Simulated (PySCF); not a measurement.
**C3H5AlClF (SMILES C=C[CH2][Al]([F])[Cl]): density, localisation and related maps**

```xyz
11

C    -1.7916    0.0225   -0.5636
C    -0.8240   -0.6155    0.0762
C     0.2338    0.0467    0.8862
Al    1.8995    0.3153   -0.2056
F     3.2626    0.7279    0.6410
Cl    2.0273    0.1294   -2.2187
H    -2.5373   -0.5007   -1.1361
H    -1.8757    1.0971   -0.5352
H    -0.7632   -1.6953    0.0167
H    -0.1126    1.0222    1.2432
H     0.4866   -0.5468    1.7701
```

Geometry: GFN2-xTB.

Level of theory: PBE0/pcSseg-1, SCF density, gas phase, non-relativistic (PySCF).

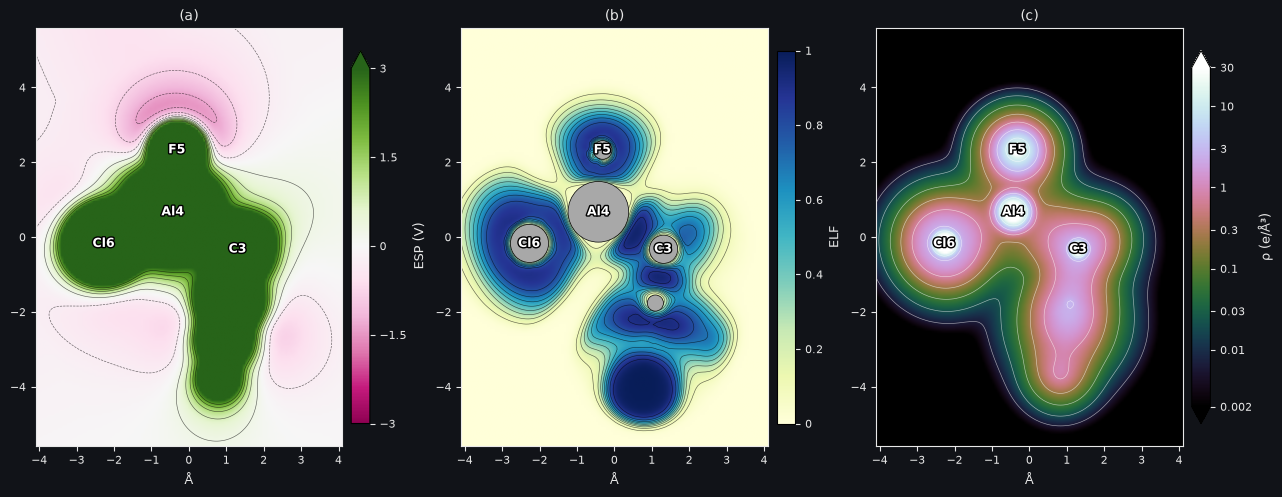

Figure 1. (a) electrostatic potential; (b) electron localisation function; (c) electron density on the plane of atoms F5, Al4 and Cl6. Grey discs cover the atomic cores in the ELF map.

Q: Describe what can be read from this map.

A: The section cuts through C, Al, F and Cl sites. Al–F (1.66 Å): the density is about 0.84 e/Å³ at the midpoint; the ELF peaks at about 0.85 in the valence shell of F, 0.5 Å from its nucleus, and is about 0.30 at the midpoint. C–Al (2.01 Å): ρ is about 0.66 e/Å³ halfway; the ELF peaks at about 0.95 between the atoms (a shared but strongly polarised pair). Al–Cl (2.03 Å): the density is about 0.84 e/Å³ at the midpoint; the ELF peaks at about 0.85 in the valence shell of Cl, 0.9 Å from its nucleus, and is about 0.80 at the midpoint. The ELF also peaks beside Cl6 and F5, away from the bonds: lone-pair regions. In this plane, outside the dense part of the molecule, the potential is most negative (−1.5 V) near F5.

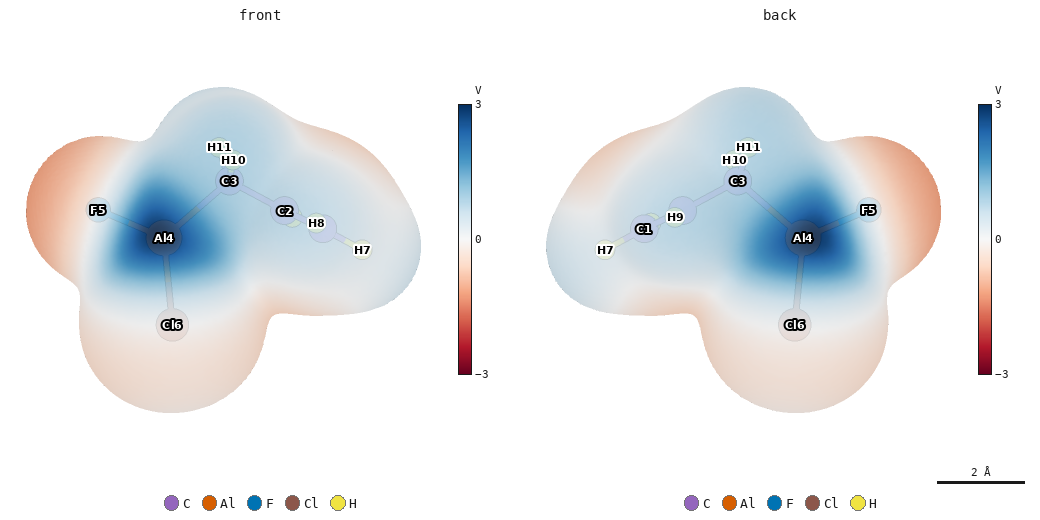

Figure 2. The electrostatic potential painted on the density surface at 0.001 e/bohr³, seen from the front and from behind; red is negative and blue positive.

Q: Which sites attract a positive test charge, and which a negative one?

A: A positive charge is drawn to the negative regions and a negative charge to the positive ones. The most negative region (about −1.2 V) lies over F5, the most positive (about +2.8 V) over Al4.

Q: How polar is the molecule by this calculation?

A: Its dipole moment is 1.60 D.

Run time: the PBE0/pcSseg-1 NMR shielding run behind this (11 atoms in its input) took 60 s of wall time on one thread of Intel Xeon at 2.5 GHz, with a peak memory of 0.69 GiB. The host was shared, so the time is rough.
